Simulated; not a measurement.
# Amorphous (Al₀.₃₁Ga₀.₆₉)₂O₃: density of states by PBEsol, PBE, r²SCAN and HSE06

Amorphous (Al₀.₃₁Ga₀.₆₉)₂O₃. The cell has 80 atoms. It was melted and quenched with a machine-learned potential, then relaxed with PBE. The same atoms were then run with PBEsol, PBE, r²SCAN and HSE06, each at the Γ point alone. Each curve has its zero at its own highest filled level.

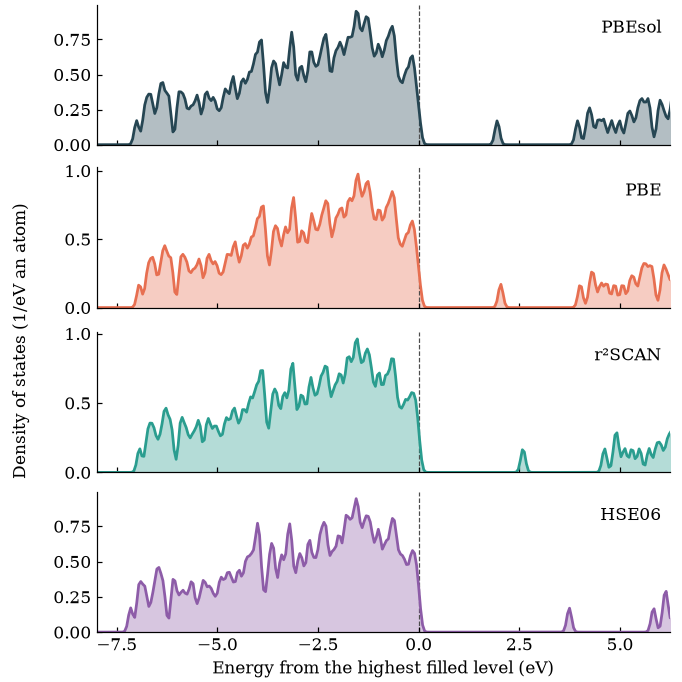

```
functional  gap (eV)
    PBEsol      1.95
       PBE      2.03
    r²SCAN      2.59
     HSE06      3.74
```

The lone PBEsol peak at 1.9 eV is a single level: the Γ point catches only the bottom of that band here and with the other functionals, and more k-points would fill the empty stretch above it. From PBEsol to HSE06 the gap grows by 1.79 eV, from 1.95 to 3.74 eV.

Values given without a source come from calculations.

What the underlying runs cost (SCF and DOS, Al5Ga11O24, 80 atoms, k-mesh 1×1×1), all on 4 threads of Arm Neoverse V1, shared host:

| level | cutoff | wall time |
| --- | --- | --- |
| PBE | 420 eV | 19 s |
| HSE06 | 420 eV | 4.7 min |
| r2SCAN | 500 eV | 43 s |
| PBEsol | 420 eV | 18 s |
